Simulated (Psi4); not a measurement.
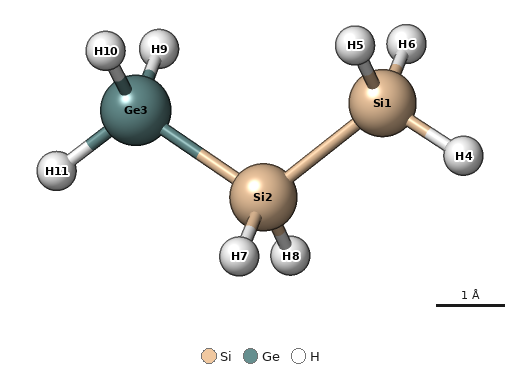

The structure (ball-and-stick view, seen at a tilt; atoms are numbered from 1 in the order of the input). Sticks mark near contacts. Bond lengths as drawn: Ge–H 1.54 Å, Ge–Si 2.38 Å, H–Si 1.49 Å and Si–Si 2.34 Å.

## Run report: GeSi$_{2}$H$_{8}$, property calculation

GeSi$_{2}$H$_{8}$, computed with PBE0/def2-TZVPP, RKS, dispersion D4 (Psi4 1.11).

The geometry was optimised with PBE0/def2-TZVP.

## Input file (geh8si2.py)
```python
import psi4

psi4.set_memory(5500000000)
psi4.set_num_threads(2)
psi4.set_output_file('geh8si2.out', False)

molecule = psi4.geometry("""
0 1
Si
Si 1 2.337176
Ge 2 2.380163 1 110.27483
H 1 1.487577 2 111.44781 3 -179.91806
H 1 1.487764 4 108.76672 2 120.87155
H 1 1.487701 4 108.76322 5 118.0589
H 2 1.489475 1 109.84013 4 59.59376
H 2 1.489438 7 108.15287 1 120.07089
H 3 1.538312 2 110.21619 8 -61.67968
H 3 1.538338 9 108.23568 2 120.60725
H 3 1.538261 9 108.44978 10 117.44132
symmetry c1
""")

options = {'basis': 'def2-TZVPP', 'reference': 'rks', 'scf_type': 'df', 'dft_radial_points': 99, 'dft_spherical_points': 590}
psi4.set_options(options)

e, wfn = psi4.energy("pbe0-d4", return_wfn=True)
psi4.oeprop(wfn, "DIPOLE", "MULLIKEN_CHARGES", "LOWDIN_CHARGES", "WIBERG_LOWDIN_INDICES")
print(f'pbe0-d4 energy: {e:.10f} Eh')
```

Run on 2 threads of Intel Xeon @ 2.50GHz (Skylake/Cascade Lake), 32 GiB of memory available, shared host.

Command:
```bash
python geh8si2.py
```

## The program's output
```
Psi4 1.11 release

   => Loading Basis Set <=

    Name: DEF2-TZVPP
    Role: ORBITAL
    Keyword: BASIS

   => PBE0-D4(BJ,EEQ)ATM: Empirical Dispersion <=

        a1 =       0.400856
        a2 =       5.029288
       alp =      16.000000
        s6 =       1.000000
        s8 =       1.200655
        s9 =       1.000000
        ga =       3.000000
        gc =       2.000000
        wf =       6.000000

         ---------------------------------------------------------
                                   SCF
                              RKS Reference
                        2 Threads,   5245 MiB Core
         ---------------------------------------------------------

  ==> Geometry <==

    Molecular point group: c1
    Full point group: C1

    Geometry (in Angstrom), charge = 0, multiplicity = 1:

       Center              X                  Y                   Z               Mass
    ------------   -----------------  -----------------  -----------------  -----------------
         SI           0.000038840528     1.246473115844    -2.272084413123    27.976926534650
         SI           0.000038840528     1.246473115844     0.065091586877    27.976926534650
         GE           0.000038840528    -0.986217966359     0.889874247957    73.921177761000
         H            0.002018936118     2.631035514899    -2.816022252656     1.007825032230
         H           -1.210063449226     0.538413145768    -2.769824552957     1.007825032230
         H            1.205577810176     0.533536939164    -2.773733758824     1.007825032230
         H           -1.207305996286     1.957318121337     0.570614681117     1.007825032230
         H            1.205015317219     1.958360484192     0.574673397043     1.007825032230
         H            1.241836979150    -1.739922238138     0.383642025591     1.007825032230
         H           -1.250889920250    -1.734626361216     0.398401041961     1.007825032230
         H            0.008805074556    -1.011210664630     2.427907219741     1.007825032230

  Running in c1 symmetry.

  Rotational constants: A =      0.27970  B =      0.04526  C =      0.04065 [cm^-1]
  Rotational constants: A =   8385.25687  B =   1356.95070  C =   1218.66518 [MHz]
  Nuclear repulsion =  312.739631814392510

  Charge       = 0
  Multiplicity = 1
  Electrons    = 68
  Nalpha       = 34
  Nbeta        = 34

  ==> Algorithm <==

  SCF Algorithm Type is DF.
  DIIS enabled.
  MOM disabled.
  Fractional occupation disabled.
  Guess Type is SAD.
  Energy threshold   = 1.00e-06
  Density threshold  = 1.00e-06
  Integral threshold = 1.00e-12

  ==> Primary Basis <==

  Basis Set: DEF2-TZVPP
    Blend: DEF2-TZVPP
    Number of shells: 92
    Number of basis functions: 244
    Number of Cartesian functions: 271
    Spherical Harmonics?: true
    Max angular momentum: 3

  ==> DFT Potential <==

   => LibXC <=

    Version 7.1.2

   => Composite Functional: PBE0-D4BJEEQATM <=

    PBE0-d4bjeeqatm Hyb-GGA Exchange-Correlation Functional

    Deriv               =              1
    GGA                 =           TRUE
    Meta                =          FALSE

    Exchange Hybrid     =           TRUE
    MP2 Hybrid          =          FALSE

   => Exchange Functionals <=

    0.7500   Perdew, Burke & Ernzerhof

   => Exact (HF) Exchange <=

    0.2500               HF

   => Correlation Functionals <=

    1.0000   Perdew, Burke & Ernzerhof

   => LibXC Density Thresholds  <==

    XC_HYB_GGA_XC_PBEH:  1.00E-15

   => Molecular Quadrature <=

    Radial Scheme          =       TREUTLER
    Pruning Scheme         =           NONE
    Nuclear Scheme         =       TREUTLER

    Blocking Scheme        =         OCTREE
    BS radius alpha        =              1
    Pruning alpha          =              1
    Radial Points          =             99
    Spherical Points       =            590
    Total Points           =         607858
    Total Blocks           =           4305
    Max Points             =            256
    Max Functions          =            224
    Weights Tolerance      =       1.00E-15

   => Loading Basis Set <=

    Name: (DEF2-TZVPP AUX)
    Role: JKFIT
    Keyword: DF_BASIS_SCF

  ==> Integral Setup <==

  DFHelper Memory: AOs need 0.283 GiB; user supplied 1.215 GiB.
  SCF_SUBTYPE=INCORE selected. In-core MEM_DF algorithm will be used.
  Using in-core AOs.

  ==> MemDFJK: Density-Fitted J/K Matrices <==

    J tasked:                   Yes
    K tasked:                   Yes
    wK tasked:                   No
    Memory [MiB]:              1243
    Algorithm:                 Core
    Schwarz Cutoff:           1E-12
    Mask sparsity (%):      10.5314
    Fitting Condition:        1E-10

   => Auxiliary Basis Set <=

  Basis Set: (DEF2-TZVPP AUX)
    Blend: DEF2-UNIVERSAL-JKFIT
    Number of shells: 184
    Number of basis functions: 666
    Number of Cartesian functions: 841
    Spherical Harmonics?: true
    Max angular momentum: 5

  Cached 100.0% of DFT collocation blocks in 2.627 [GiB].

  Minimum eigenvalue in the overlap matrix is 1.5032214365E-03.
  Reciprocal condition number of the overlap matrix is 2.7433612936E-04.
    Using symmetric orthogonalization.

  ==> Pre-Iterations <==

  SCF Guess: Superposition of Atomic Densities via on-the-fly atomic UHF (no occupation information).

   -------------------------
    Irrep   Nso     Nmo
   -------------------------
     A        244     244
   -------------------------
    Total     244     244
   -------------------------

  ==> Iterations <==

                           Total Energy        Delta E     RMS |[F,P]|

   @DF-RKS iter SAD: -2656.76182766144939   -2.65676e+03   0.00000e+00
   @DF-RKS iter   1: -2658.47915978007040   -1.71733e+00   1.31441e-02 DIIS/ADIIS
   @DF-RKS iter   2: -2639.37173591428154    1.91074e+01   4.89992e-02 DIIS/ADIIS
   @DF-RKS iter   3: -2659.92754918934088   -2.05558e+01   6.71908e-03 DIIS/ADIIS
   @DF-RKS iter   4: -2660.28744877816553   -3.59900e-01   5.18213e-04 DIIS/ADIIS
   @DF-RKS iter   5: -2660.29506319616530   -7.61442e-03   2.84004e-04 DIIS/ADIIS
   @DF-RKS iter   6: -2660.29828537917456   -3.22218e-03   4.82733e-05 DIIS
   @DF-RKS iter   7: -2660.29835721287418   -7.18337e-05   6.04047e-06 DIIS
   @DF-RKS iter   8: -2660.29835802425123   -8.11377e-07   2.16904e-06 DIIS
   @DF-RKS iter   9: -2660.29835816301056   -1.38759e-07   2.70625e-07 DIIS
  Energy and wave function converged.

  ==> Post-Iterations <==

   Electrons on quadrature grid:
      Ntotal   =   68.0000004694 ; deviation = 4.694e-07

    Orbital Energies [Eh]
    ---------------------

    Doubly Occupied:

       1A   -399.091740     2A    -66.245185     3A    -66.242700
       4A    -49.910615     5A    -44.391179     6A    -44.390955
       7A    -44.390935     8A     -6.278221     9A     -5.328303
      10A     -5.326012    11A     -4.433002    12A     -4.432686
      13A     -4.432641    14A     -3.661905    15A     -3.661467
      16A     -3.661407    17A     -3.659424    18A     -3.659271
      19A     -3.659234    20A     -1.229680    21A     -1.229665
      22A     -1.228663    23A     -1.227066    24A     -1.227017
      25A     -0.601629    26A     -0.559394    27A     -0.504248
      28A     -0.383321    29A     -0.370808    30A     -0.358312
      31A     -0.357146    32A     -0.345601    33A     -0.318372
      34A     -0.293300

    Virtual:

      35A     -0.007284    36A      0.005393    37A      0.010971
      38A      0.017128    39A      0.028906    40A      0.035746
      41A      0.057942    42A      0.072523    43A      0.075258
      44A      0.089200    45A      0.134517    46A      0.145679
      47A      0.153316    48A      0.163605    49A      0.172150
      50A      0.182281    51A      0.192772    52A      0.200671
      53A      0.206878    54A      0.212801    55A      0.228047
      56A      0.285231    57A      0.293070    58A      0.306819
      59A      0.306958    60A      0.315649    61A      0.335580
      62A      0.336037    63A      0.358476    64A      0.359058
      65A      0.394001    66A      0.399304    67A      0.412061
      68A      0.421949    69A      0.433451    70A      0.445229
      71A      0.460999    72A      0.470114    73A      0.494878
      74A      0.556903    75A      0.577656    76A      0.580173
      77A      0.625168    78A      0.640422    79A      0.652586
      80A      0.659186    81A      0.671266    82A      0.748604
      83A      0.757278    84A      0.757553    85A      0.774214
      86A      0.775141    87A      0.811017    88A      0.822280
      89A      0.838796    90A      0.846670    91A      0.865219
      92A      0.895762    93A      0.916673    94A      0.930207
      95A      0.945188    96A      0.956784    97A      0.975219
      98A      0.975974    99A      0.998501   100A      1.005387
     101A      1.013151   102A      1.017943   103A      1.049627
     104A      1.070415   105A      1.088052   106A      1.101608
     107A      1.117854   108A      1.144652   109A      1.147455
     110A      1.168202   111A      1.199560   112A      1.235534
     113A      1.236693   114A      1.258763   115A      1.276817
     116A      1.277870   117A      1.296291   118A      1.308248
     119A      1.320121   120A      1.325447   121A      1.333816
     122A      1.364431   123A      1.366561   124A      1.384254
     125A      1.400664   126A      1.409666   127A      1.443040
     128A      1.456654   129A      1.466581   130A      1.474169
     131A      1.494005   132A      1.502820   133A      1.519649
     134A      1.540208   135A      1.553831   136A      1.598481
     137A      1.614951   138A      1.631005   139A      1.643428
     140A      1.668078   141A      1.689906   142A      1.718680
     143A      1.742234   144A      1.777719   145A      1.914262
     146A      2.464382   147A      2.469478   148A      2.543126
     149A      2.642240   150A      2.666473   151A      2.668472
     152A      2.735347   153A      2.786709   154A      2.795045
     155A      2.797370   156A      2.800807   157A      2.835692
     158A      2.890299   159A      3.154148   160A      3.155480
     161A      3.190757   162A      3.203090   163A      3.206786
     164A      3.213186   165A      3.239910   166A      3.273060
     167A      3.313815   168A      3.324560   169A      3.331057
     170A      3.340487   171A      3.351935   172A      3.363155
     173A      3.381988   174A      3.414591   175A      3.470891
     176A      3.480550   177A      3.501450   178A      3.539596
     179A      3.558216   180A      3.560642   181A      3.564196
     182A      3.600541   183A      3.613981   184A      3.618464
     185A      3.628249   186A      3.631366   187A      3.657344
     188A      3.675207   189A      3.701173   190A      3.716694
     191A      3.720035   192A      3.729319   193A      3.766485
     194A      3.784775   195A      3.787799   196A      3.797331
     197A      3.822710   198A      3.830172   199A      3.874161
     200A      3.903239   201A      3.936230   202A      3.942022
     203A      3.959322   204A      3.975666   205A      3.989875
     206A      4.009939   207A      4.031097   208A      4.039402
     209A      4.082206   210A      4.114197   211A      4.137196
     212A      4.143094   213A      4.165736   214A      4.166290
     215A      4.312355   216A      4.362916   217A      4.421120
     218A      4.452473   219A      4.495017   220A      4.499853
     221A      4.530478   222A      4.541732   223A      4.555795
     224A      4.560704   225A      4.623280   226A      4.628455
     227A      4.680309   228A      4.683476   229A      4.977535
     230A      5.049994   231A      5.074460   232A      5.104073
     233A      5.186509   234A      5.287868   235A      5.291931
     236A      6.337874   237A      6.466829   238A      6.515206
     239A      6.561733   240A      6.760796   241A      6.788731
     242A      6.824650   243A     11.644886   244A     12.035042

    Final Occupation by Irrep:
              A
    DOCC [    34 ]
    NA   [    34 ]
    NB   [    34 ]

  @DF-RKS Final Energy: -2660.29835816301056

   => Energetics <=

    Nuclear Repulsion Energy =            312.7396318143925100
    One-Electron Energy =               -4326.4795320846915274
    Two-Electron Energy =                1446.5541936035608614
    DFT Exchange-Correlation Energy =     -93.1051092527375772
    Empirical Dispersion Energy =          -0.0075422435348164
    VV10 Nonlocal Energy =                  0.0000000000000000
    Total Energy =                      -2660.2983581630105618

Computation Completed

Properties will be evaluated at   0.000000,   0.000000,   0.000000 [a0]

Properties computed using the SCF density matrix

 Multipole Moments:

 ------------------------------------------------------------------------------------
     Multipole            Electronic (a.u.)      Nuclear  (a.u.)        Total (a.u.)
 ------------------------------------------------------------------------------------

 L = 1.  Multiply by 2.5417464519 to convert [e a0] to [Debye]
 Dipole X            :          0.0061012           -0.0050547            0.0010465
 Dipole Y            :        -12.1800726           12.2363116            0.0562391
 Dipole Z            :         12.1452453          -12.1438824            0.0013629
 Magnitude           :                                                    0.0562653

 ------------------------------------------------------------------------------------

	total time  =         26 seconds =       0.43 minutes

Properties will be evaluated at   0.000000,   0.000000,   0.000000 [a0]
OEProp: No title given, name of density matrix used for the following properties is 'SCF density'

 Multipole Moments:

 ------------------------------------------------------------------------------------
     Multipole            Electronic (a.u.)      Nuclear  (a.u.)        Total (a.u.)
 ------------------------------------------------------------------------------------

 L = 1.  Multiply by 2.5417464519 to convert [e a0] to [Debye]
 Dipole X            :          0.0061012           -0.0050547            0.0010465
 Dipole Y            :        -12.1800726           12.2363116            0.0562391
 Dipole Z            :         12.1452453          -12.1438824            0.0013629
 Magnitude           :                                                    0.0562653

 ------------------------------------------------------------------------------------
  Mulliken Charges: (a.u.)
   Center  Symbol    Alpha    Beta     Spin     Total
       1    SI     6.93464  6.93464  0.00000  0.13071
       2    SI     6.96842  6.96842  0.00000  0.06315
       3    GE    15.97318 15.97318  0.00000  0.05364
       4     H     0.52182  0.52182  0.00000 -0.04363
       5     H     0.52031  0.52031  0.00000 -0.04062
       6     H     0.52032  0.52032  0.00000 -0.04064
       7     H     0.52253  0.52253  0.00000 -0.04506
       8     H     0.52254  0.52254  0.00000 -0.04509
       9     H     0.50504  0.50504  0.00000 -0.01007
      10     H     0.50507  0.50507  0.00000 -0.01013
      11     H     0.50613  0.50613  0.00000 -0.01226

   Total alpha = 34.00000, Total beta = 34.00000, Total charge = -0.00000

  Lowdin Charges: (a.u.)
   Center  Symbol    Alpha    Beta     Spin     Total
       1    SI     6.85702  6.85702  0.00000  0.28597
       2    SI     6.93550  6.93550  0.00000  0.12900
       3    GE    15.77820 15.77820  0.00000  0.44361
       4     H     0.54781  0.54781  0.00000 -0.09561
       5     H     0.54697  0.54697  0.00000 -0.09394
       6     H     0.54702  0.54702  0.00000 -0.09405
       7     H     0.54502  0.54502  0.00000 -0.09003
       8     H     0.54507  0.54507  0.00000 -0.09013
       9     H     0.56575  0.56575  0.00000 -0.13150
      10     H     0.56575  0.56575  0.00000 -0.13149
      11     H     0.56591  0.56591  0.00000 -0.13182

  Total alpha = 34.00000, Total beta = 34.00000, Total charge =  0.00000

  Wiberg Bond Indices using Orthogonal Lowdin Orbitals:

  Irrep: 1 Size: 11 x 11

                 1                   2                   3                   4                   5

    1     0.00000000000000     1.10183019662510     0.10530907576147     0.97376692384025     0.97408368624809
    2     1.10183019662510     0.00000000000000     1.11028593382199     0.06214113806996     0.06513638244100
    3     0.10530907576147     1.11028593382199     0.00000000000000     0.00841530514252     0.00187133503830
    4     0.97376692384025     0.06214113806996     0.00841530514252     0.00000000000000     0.03782950459687
    5     0.97408368624809     0.06513638244100     0.00187133503830     0.03782950459687     0.00000000000000
    6     0.97427664058065     0.06486801231958     0.00187019855724     0.03785000132404     0.03759602150815
    7     0.06430672188094     0.95265970605289     0.06281559100138     0.00096286620752     0.00096012632229
    8     0.06404696173100     0.95283165162736     0.06284647865720     0.00096104227910     0.00517927476803
    9     0.00275738015441     0.06861851200823     0.98347095322241     0.00026639681773     0.00007378445734
   10     0.00274302876732     0.06862041088157     0.98347278907485     0.00026591406145     0.00009807760232
   11     0.00938484436234     0.06721367155448     0.98145950172952     0.00118054158141     0.00025364081571

                 6                   7                   8                   9                  10

    1     0.97427664058065     0.06430672188094     0.06404696173100     0.00275738015441     0.00274302876732
    2     0.06486801231958     0.95265970605289     0.95283165162736     0.06861851200823     0.06862041088157
    3     0.00187019855724     0.06281559100138     0.06284647865720     0.98347095322241     0.98347278907485
    4     0.03785000132404     0.00096286620752     0.00096104227910     0.00026639681773     0.00026591406145
    5     0.03759602150815     0.00096012632229     0.00517927476803     0.00007378445734     0.00009807760232
    6     0.00000000000000     0.00517789168643     0.00095601186937     0.00010073516491     0.00007386558352
    7     0.00517789168643     0.00000000000000     0.03808386816855     0.00514913360163     0.00102302021849
    8     0.00095601186937     0.03808386816855     0.00000000000000     0.00102755055039     0.00514632629708
    9     0.00010073516491     0.00514913360163     0.00102755055039     0.00000000000000     0.03865571238890
   10     0.00007386558352     0.00102302021849     0.00514632629708     0.03865571238890     0.00000000000000
   11     0.00025245206021     0.00100641970950     0.00100824895753     0.03882232518085     0.03883018260349

                11

    1     0.00938484436234
    2     0.06721367155448
    3     0.98145950172952
    4     0.00118054158141
    5     0.00025364081571
    6     0.00025245206021
    7     0.00100641970950
    8     0.00100824895753
    9     0.03882232518085
   10     0.03883018260349
   11     0.00000000000000

  Atomic Valences:

 #  #
 Irrep: 1
      1:    4.272505459951565
      2:    4.514205615402167
      3:    4.301817162006872
      4:    1.123639633920830
      5:    1.123081833798099
      6:    1.123021830654078
      7:    1.132145344849633
      8:    1.132087414905624
      9:    1.138942483546814
     10:    1.138929327478995
     11:    1.139411828555029
```

## Standard output
```
pbe0-d4 energy: -2660.2983581630 Eh
```

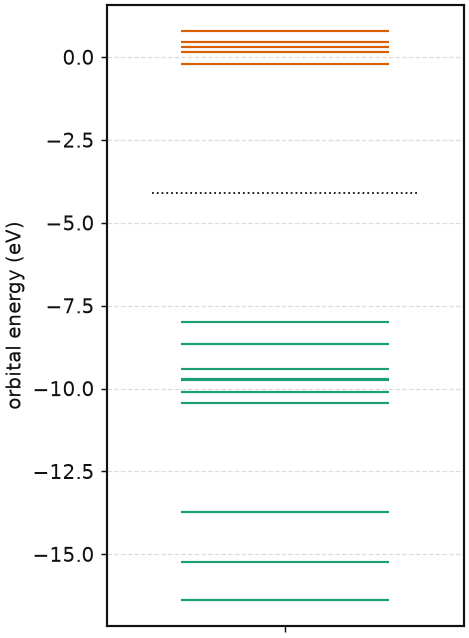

Orbital energies near the frontier; the dotted line parts filled from empty levels, and levels within 0.02 eV of each other stand side by side. Highest filled −7.98 eV, lowest empty −0.20 eV, 7.78 eV apart.

## Results in brief

```csv
quantity,value
outcome,converged
total energy,−2660.298358 hartree
dispersion energy,−0.007542 hartree
basis functions,244
HOMO,−7.98 eV
LUMO,−0.20 eV
dipole moment,0.14 D
wall time,29 s (CPU time 87 s)
peak memory,3.3 GiB
```
